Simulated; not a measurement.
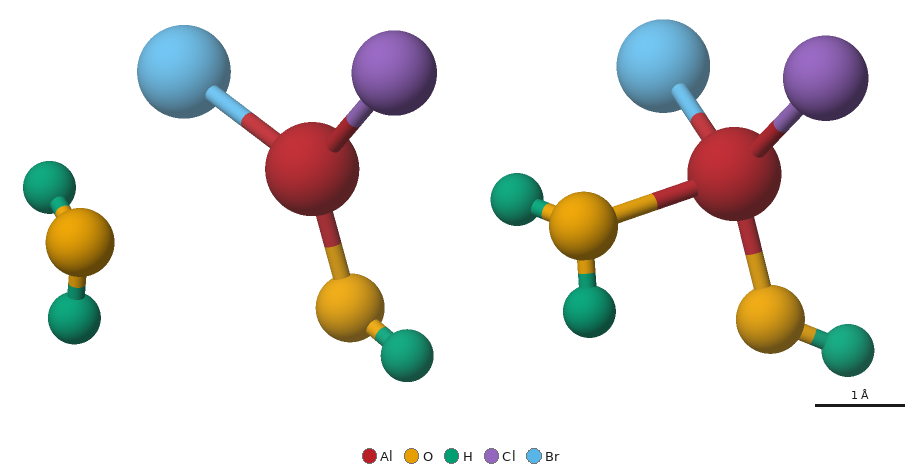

Two geometries of AlH3O2BrCl, drawn at one scale. One is the start of a relaxation, the other its converged end. The picture is a ball-and-stick view, seen face on.

All numbers below come from RKS r2SCAN-D4/def2-SVP. Settings: no spin polarisation; force threshold 0.03 eV/Å; at most 50 steps.

Question: Which of the two is the end point?

Answer: The right one is the relaxed one. The run was meant to prepare an end point of a later path (reaction) calculation, from a guessed geometry; whether the relaxed structure still is that end point isn't judged here. The largest move after the best rigid fit is that of an H atom, 0.65 Å. By element the largest moves are H 0.65 Å, O 0.56 Å, Al 0.45 Å, Cl 0.34 Å, Br 0.26 Å. Near-neighbour distances that change, for instance: Al–O 2.957 → 1.955 Å, Al–H 3.242 → 2.354 Å, Al–Br 2.369 → 2.287 Å, Al–O 1.690 → 1.720 Å. New bonds form, among them: Al–O (2.96 → 1.96 Å). Bond angles that change, for instance: Cl–Al–O 124.1° → 118.9°, H–O–H 102.7° → 107.7°, Cl–Al–Br 119.5° → 115.9°. Among other motions, groups turn about Al–O by about 65°. Over 11 accepted moves (13 points after the start) the energy falls by 0.994 eV. The largest force component goes from 1.1 to 0.011 eV/Å. The line search rejected the trial steps at points 10, 12 of the run, counted from 0.

Limits of the set-up: the start holds two separate molecules, 2.8 Å apart at their closest, whose relative position is a soft coordinate.

Cost: the r2SCAN-D4/def2-SVP relaxation behind this (8 atoms in its input) took 22 s of wall time on 4 threads of Intel Xeon Platinum 8488C (Sapphire Rapids), with a peak memory of 0.21 GiB. Launch command: `dft run input.yaml --threads 4 --pin off --max-ram 5120MiB --backend cpu --events-out ev --progress --plain --runs-dir out`. The host was shared, so the time is rough. The program was a development build.
